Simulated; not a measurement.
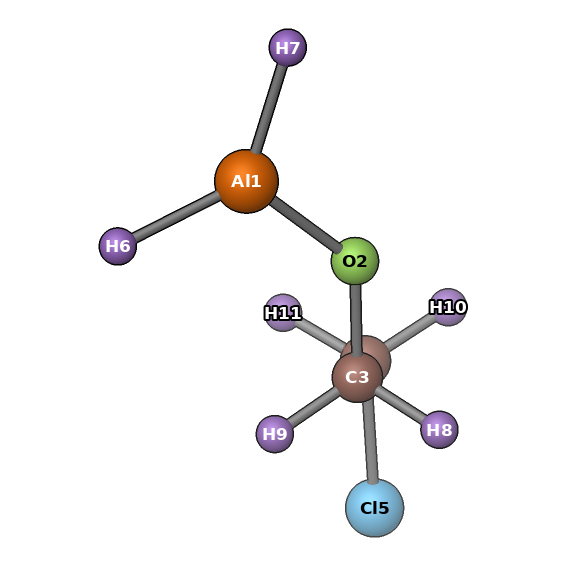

C4 lies behind C3. The molecule seen nearly along the C3–C4 bond, C3 in front. Distant atoms are faded towards the background colour. The geometry was computed by an optimisation with PBE-D4/def2-SVP. No frequency run is at hand to confirm it as a minimum.

Q: What is the torsion angle O2–C3–C4–Cl5? The sign is positive where the front bond must turn clockwise to cover the back bond.

A: 178°, antiperiplanar (anti). The bonds about C3–C4 are staggered.

Cost: a run of the calculation behind this (11 atoms in its input) took 30 s of wall time on 4 threads of Arm Neoverse V1. The host was shared, and the program was a development build.
